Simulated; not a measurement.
Wannier-function calculation, with input and output: ZnGeAs$_{2}$

System: ZnGeAs$_{2}$ (4 atoms in the cell).
Method: DFT, PBE, plane waves, PAW, no spin polarisation.

The structure was built on a prototype by a generator; it need not be a known phase. The geometry comes from this level: r2SCAN. Figures and captions count atoms from 1; the log counts them from 0 in places.

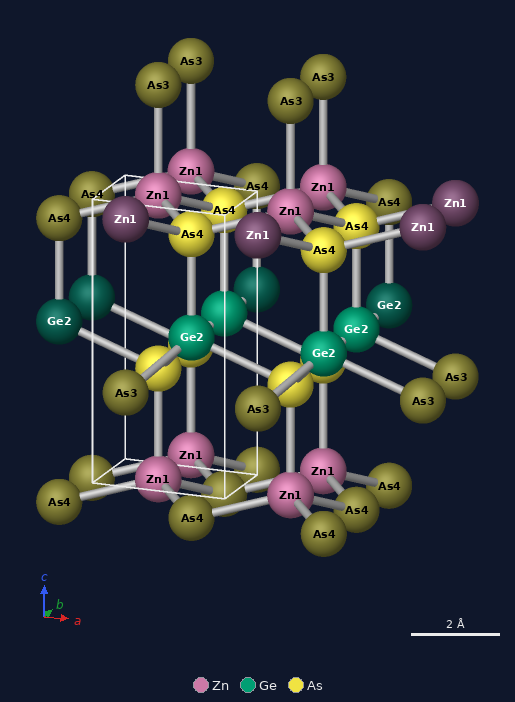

Figure 1. The structure (ball-and-stick view of the cell of the calculation, repeated 2 × 2 × 1, seen slightly off an axis; neighbours outside the cell are drawn fainter; atoms are numbered from 1 in the order of the input). An atom can appear more than once, as a periodic image.

### Input file
```yaml
crystal:
  lattice:
    - [4.0061657776, 0.0, 0.0]
    - [-2.0030828888, 3.4694413352, 0.0]
    - [0.0, 0.0, 6.5708322619]
  atoms:
    - { symbol: Zn, position: [0.3333333333, 0.6666666667, -0.0236834004] }
    - { symbol: Ge, position: [0.6666666667, 0.3333333333, 0.5223105328] }
    - { symbol: As, position: [0.3333333333, 0.6666666667, 0.3652289779] }
    - { symbol: As, position: [0.6666666667, 0.3333333333, 0.8861438897] }
kpoints:
  mp_grid: { grid: [6, 6, 4] }
  band_path:
    path:
      - [[0.0, 0.0, 0.0], [0.5, -7.700493261351e-18, -1.107770950925e-33], [0.3333333333333, 0.3333333333333, -5.945306972298e-34], [0.0, 0.0, 0.0], [4.852012877874e-51, -6.777225883863e-51, 0.5], [0.5, -7.700493261351e-18, 0.5], [0.3333333333333, 0.3333333333333, 0.5], [4.852012877874e-51, -6.777225883863e-51, 0.5]]
      - [[0.5, -7.700493261351e-18, 0.5], [0.5, -7.700493261351e-18, -1.107770950925e-33]]
      - [[0.3333333333333, 0.3333333333333, 0.5], [0.3333333333333, 0.3333333333333, -5.945306972298e-34]]
    npoints: 10
hamiltonian:
  xc: pbe
scf:
  occupations: { method: fermi_dirac, width: 0.02 }
  n_extra_bands: 9
output:
  forces: false
  stress: false
  eigenvalues: true
  wannier:
    kmesh: [6, 6, 4]
    projections: [{ species: As, l: p, shell: 4 }, { species: Ge, l: p, shell: 4 }]
    minimise: true
    write_hr: true
    conv_tol: 1.0e-08
    max_iter: 1000
    disentanglement: { window: [-5.45, 19.91], frozen_window: [2.05, 10.21] }
```

### File wannier.win
```
! dft wannier90 interface
! projections by site (counted from 0) and shell: 2 4P, 3 4P, 1 4P
! states of the run's bands (counted from 1): 1-43
num_bands = 43
num_wann  = 9
num_iter  = 2000
conv_tol = 1e-8
conv_window = 5
dis_win_min = -5.45
dis_win_max = 19.91
dis_froz_min = 2.05
dis_froz_max = 10.21
dis_num_iter = 10000
guiding_centres = true
write_hr = true

begin unit_cell_cart
Ang
        4.006165777615334                      0.0                      0.0
       -2.003082888807667       3.4694413351867195                      0.0
                      0.0                      0.0             6.5708322619
end unit_cell_cart

begin atoms_frac
Zn       0.33333333333333326       0.6666666666666666            -0.0236834004
Ge        0.6666666666666666       0.3333333333333333             0.5223105328
As       0.33333333333333326       0.6666666666666666             0.3652289779
As        0.6666666666666666       0.3333333333333333             0.8861438897
end atoms_frac

mp_grid = 6 6 4
```

Machine: 4 threads of Arm Neoverse V2, 24 GiB of memory available, shared host.

Command:
```bash
dft run input.yaml --threads 4 --pin off --max-ram 3686MiB --backend cpu --events-out ev --progress --plain --runs-dir out
```

### Log
```
scf.n_extra_bands = 9 over 28 filled bands (N_el = 56.0): the run solves 37 bands
Engine: dft, aarch64-unknown-linux-gnu
Pseudopotentials: kind: paw
Pseudopotential: Zn, paw, valence charge 12, recommended cutoff 420 eV (normal), Zn.paw
Pseudopotential: Ge, paw, valence charge 14, recommended cutoff 420 eV (normal), Ge.paw
Pseudopotential: As, paw, valence charge 15, recommended cutoff 420 eV (normal), As.paw
Functional definition: PBE
  parameter kappa = 0.804
  parameter beta = 0.06672455060314922
  exchange = pbe_x(kappa = kappa, mu = beta*pi^2/3)
  correlation = pbe_c(beta = beta)
Crystal: 4 atoms, lattice volume = 91.329 Å³
Basis set: ecut = 420 eV, 1785 PW (Γ)
Bands: 37, of which v1, the nominal top of the filled ones, is band 28 counted from 1 (27 counted from 0)
Symmetry: 6 space group operations
Space group: P3m1 (ITA 156), of the structure as read, at distance tolerance 4.5e-5 Å
k-points: 24 of 144 (time reversal used)
Non-local potential: Zn, projectors of the file, l = 0: 2, l = 1: 2, l = 2: 3, l = 3: 1
Non-local potential: Ge, projectors of the file, l = 0: 2, l = 1: 2, l = 2: 3, l = 3: 1
Non-local potential: As, projectors of the file, l = 0: 2, l = 1: 2, l = 2: 3, l = 3: 1
PAW form: soft (Blöchl's): semilocal exchange-correlation on the pseudo side does not see the compensation charge
PAW one-centre angular grid: Zn, 590 points (default); XC on 64 Gauss nodes
PAW one-centre angular grid: Ge, 590 points (default); XC on 64 Gauss nodes
PAW one-centre angular grid: As, 590 points (default); XC on 64 Gauss nodes
Initial density: superposition of atomic densities (neutral atoms: chi_scale 0, normalization atom), corrected by the library's trained network
Initial wavefunctions: pseudopotential atomic-orbital guess
Functional: x = pbe(κ = 0.804, μ = 0.2195149727645171), c = pbe(β = 0.06672455060314922)
SCF iter   1: F=—  HF=-17326.628624 eV  |F-HF|=—  |Δ(HF+E_count)|=         —  Δρ=1.93e-3  dr2=2.02e-2  ethr=1.77e-3  ⟨swp⟩=6.0  Hψ=3750  notcnv=0
preconditioner: auto → LDOS  [insulator: Δε(μ)=0.060 eV  Ē_g=11.170 eV  σ=0.020 eV  W_gap=0.52  n_scr=22 (ndim 8)  ℏωp=19.8 eV  f_vac=0.078  D(μ)=1.33/eV (n_scr^D=2)  ε∞_Penn≈4.1  β→1.0]
SCF iter   2: F=—  HF=-17326.624625 eV  |F-HF|=—  |Δ(HF+E_count)|=   4.00e-3  Δρ=9.40e-4  dr2=1.89e-3  ethr=3.61e-5  ⟨swp⟩=2.7  Hψ=1267  notcnv=0  defer=73
SCF iter   3: F=—  HF=-17326.624259 eV  |F-HF|=—  |Δ(HF+E_count)|=   3.65e-4  Δρ=3.93e-4  dr2=2.35e-4  ethr=3.37e-6  ⟨swp⟩=2.0  Hψ=1510  notcnv=0  defer=73
SCF iter   4: F=—  HF=-17326.624174 eV  |F-HF|=—  |Δ(HF+E_count)|=   8.51e-5  Δρ=1.20e-4  dr2=1.33e-5  ethr=4.20e-7  ⟨swp⟩=2.0  Hψ=1371  notcnv=0  defer=73
SCF iter   5: F=—  HF=-17326.624179 eV  |F-HF|=—  |Δ(HF+E_count)|=   5.13e-6  Δρ=1.12e-4  dr2=7.48e-6  ethr=2.37e-8  ⟨swp⟩=2.0  Hψ=1106  notcnv=0  defer=73
SCF iter   6: F=—  HF=-17326.624177 eV  |F-HF|=—  |Δ(HF+E_count)|=   2.96e-6  Δρ=2.04e-5  dr2=3.23e-7  ethr=1.34e-8  ⟨swp⟩=2.0  Hψ=1075  notcnv=0  defer=73
SCF iter   7: F=-17326.624177 eV  HF=-17326.624177 eV  |F-HF|=2.25e-8  |Δ(HF+E_count)|=   2.60e-7  Δρ=6.88e-6  dr2=3.40e-8  ethr=1.79e-10  ⟨swp⟩=7.3  Hψ=3425  notcnv=0
SCF 1 converged in 7 iterations: F = -17326.624177 eV  dr2 = 3.40e-8
  greatest PAW one-centre occupation: 0.999 electrons in one spin orbital (limit 2), on the As atom at site 2 (counted from 0), in its partial waves of l = 2
```

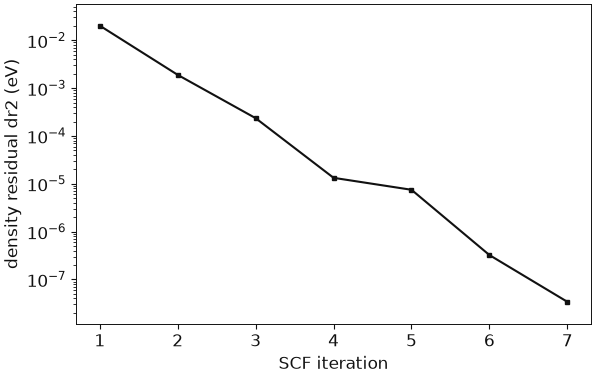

Figure 2. Convergence of the self-consistent field: density residual dr2 against the SCF iteration. The residual falls at every step.

```
NSCF: frozen V_eff on 93 k-points
NSCF: frozen V_eff on 26 k-points
the Wannier pass solved 26 of the 144 points of its mesh, and has the states at the others by symmetry: states obtained by the crystal's operations at points that were solved too leave a residual of 2.59e-13 eV (read by the count's bands and the next), within 5.56e-6 eV
NSCF: frozen V_eff on 26 k-points
the Wannier pass solved 26 of the 144 points of its mesh, and has the states at the others by symmetry: states obtained by the crystal's operations at points that were solved too leave a residual of 3.77e-13 eV (read by the count's bands and the next), within 5.56e-6 eV
NSCF: frozen V_eff on 26 k-points
the Wannier pass solved 26 of the 144 points of its mesh, and has the states at the others by symmetry: states obtained by the crystal's operations at points that were solved too leave a residual of 5.23e-13 eV (read by the count's bands and the next), within 5.56e-6 eV
SCF converged after 7 iterations
Free energy (F): -17326.624177 eV
Harris-Foulkes:  -17326.624177 eV  (|F-HF|=2.25e-8)
Internal energy: -17326.621910 eV  (E = F + TS)
E sigma→0 (E₀):  -17326.623044 eV
Entropy (-TS):   -0.002266 eV (-0.567 meV/atom)
Fermi energy:    8.310698 eV
--- Per-component energies (eV) ---
  E_band       = -658.895231
  E_kinetic    = 448.361301
  E_local      = -8119.601556  (includes V_loc(G=0)·N_el)
  E_nonlocal   = -311.866429
  E_hartree    = 3919.772169
  E_xc         = -371.471793
  E_vxc        = -275.363353  (∫ρ·V_xc dr)
  E_paw        = -7514.868483  (= ΣΔE_a)
  E_vpaw       = -239.967698  (= ΣTr[D̂ρ^β])
  E_aug_tail   = -0.000089  (compensation charges beyond the density's cutoff)
  E_ewald      = -5376.947031
  E_smearing   = -0.002266  (= −TS)
  E_closure    = 0.000000  (closes the sum)
  Σ components = -17326.624177   (vs F -17326.624177, Δ=0.00e0)
--- Band table (eV; the first three rows and the last of 24) ---
  k-point 0: bands = ["-27.7650", "-27.7650", "-27.7045", "-27.7045", "-27.6885", "-26.8482", "-26.8044", "-26.8044", "-26.7157", "-26.7157", "-16.9421", "-16.9421", "-16.9143", "-16.9010", "-16.9010", "-5.0902", "-3.0274", "0.8626", "1.1311", "1.1311", "1.3734", "1.4252", "1.4252", "6.3844", "6.3844", "7.0294", "7.8844", "8.6674", "8.6674", "10.1043", "10.6944", "10.6944", "11.9539", "14.4307", "14.4307", "15.1595", "15.9347"]
  k-point 1: bands = ["-27.7650", "-27.7650", "-27.7045", "-27.7045", "-27.6885", "-26.8482", "-26.8044", "-26.8044", "-26.7157", "-26.7157", "-16.9421", "-16.9421", "-16.9143", "-16.9010", "-16.9010", "-4.9983", "-3.2814", "0.8453", "1.1311", "1.1311", "1.4241", "1.4241", "2.0134", "5.7829", "6.4516", "6.4516", "8.0765", "8.4760", "8.4760", "10.8445", "10.8445", "10.9095", "11.8996", "14.1061", "14.1061", "15.4264", "16.2317"]
  k-point 2: bands = ["-27.7650", "-27.7650", "-27.7045", "-27.7045", "-27.6885", "-26.8482", "-26.8044", "-26.8044", "-26.7157", "-26.7157", "-16.9421", "-16.9421", "-16.9143", "-16.9010", "-16.9010", "-4.8832", "-3.5377", "0.8407", "1.1310", "1.1310", "1.4231", "1.4231", "3.0257", "4.4460", "6.5279", "6.5279", "8.1734", "8.2915", "8.2915", "10.8193", "10.9876", "10.9876", "13.3297", "13.8270", "13.8270", "14.3079", "16.0212"]
  k-point 23: bands = ["-27.7643", "-27.7641", "-27.7049", "-27.7048", "-27.6877", "-26.8474", "-26.8048", "-26.8047", "-26.7151", "-26.7151", "-16.9437", "-16.9369", "-16.9095", "-16.9036", "-16.9035", "-2.8572", "-2.8467", "-0.4992", "1.2585", "1.2989", "1.4009", "1.4020", "1.7852", "2.8353", "3.5683", "5.0595", "5.7428", "6.8782", "9.3971", "10.4766", "11.7746", "13.3265", "13.7310", "14.0690", "15.4865", "15.6637", "16.8960"]
Wannier search: line search 1 of at most 1000: gauge-dependent spread (as the search counts it) 32.0811693 Å², largest recent change 3.9e0 Å² and fall left 3.7e0 Å² against conv_tol 1.0e-8 Å², 0 stops escaped
Wannier search: line search 100 of at most 1000: gauge-dependent spread (as the search counts it) 3.1385223 Å², largest recent change 1.1e-7 Å² and fall left 6.1e-9 Å² against conv_tol 1.0e-8 Å², 0 stops escaped
WARN: [file] 72 periodic images of 68 elements of H(R) lie 4.88e-4 to 1.95e-3 Å beyond their element's nearest image, near the 9.77e-4 Å window within which an element is shared among its images; whether they share it moves the interpolated H(k) by 9.4e-3 eV (Frobenius norm, root mean square over the Brillouin zone); at the model's own mesh points H(k) does not change
```

### File wannier.spreads.toml
```
omega_i_ang2 = 29.10883964469916
omega_d_ang2 = 0.11767596221894495
omega_od_ang2 = 3.020845596019438
omega_total_ang2 = 32.24736120293754
least_projectability = 2.0517154371291202e-8
b_vectors_match_mmn = true
n_iter = 113
converged = true
rejected_fitted_steps = 2
dis_converged = true
dis_n_iter = 501
dis_n_moved = 0
dis_level_miss = 0.016297994043567555

[[wannier]]
r = [0.01215678133912916, 2.3164002060143614, 2.3162672302310394]
spread = 3.1931954872890778

[[wannier]]
r = [-0.0025360026717544774, 2.3068808913006995, 2.3163403118514063]
spread = 3.199574178061283

[[wannier]]
r = [1.5950734770723536, 1.3921506945594049, 5.858385385464254]
spread = 3.4983953560527326

[[wannier]]
r = [2.00313602084383, 0.6797447936097029, 5.863373014533692]
spread = 3.5002591043529776

[[wannier]]
r = [2.4181931341050236, 1.396188027333833, 5.865581851215118]
spread = 3.500504946855763

[[wannier]]
r = [-0.007940321102971024, 2.3150706395128053, 1.9555602240648775]
spread = 3.7406964169051378

[[wannier]]
r = [2.4974372321371807, 0.8698154368848249, 3.4777042262094904]
spread = 3.854591223650619

[[wannier]]
r = [2.001312587764439, 1.7320963884904126, 3.4813403522488526]
spread = 3.8654049308952345

[[wannier]]
r = [1.5029896382620385, 0.8685812268095046, 3.484451463364906]
spread = 3.894739558875056

[[curvature_check]]
after_line_search = 113
omega_tilde_before_ang2 = 3.138521558238383
krylov_steps = 40
lowest_ritz_value_ang2 = 0.003640271090951841
residual_ang2 = 3.343741830331023e-11
settled = true
outcome = "no-negative-curvature"
```

### Summary

| quantity | value |
| --- | --- |
| outcome | converged |
| space group (tolerance 0.01 Å) | P3m1 (156) |
| electrons treated | 56 |
| free energy | −17326.6242 eV |
| total spread of the Wannier functions | 32.247 Å² |
| Fermi energy | 8.311 eV |
| band gap | none (metallic) |
| wall time | 14 s (CPU time 49 s) |
| peak memory | 0.6 GiB |

### Notes

Settings chosen away from the usual ones: windows.
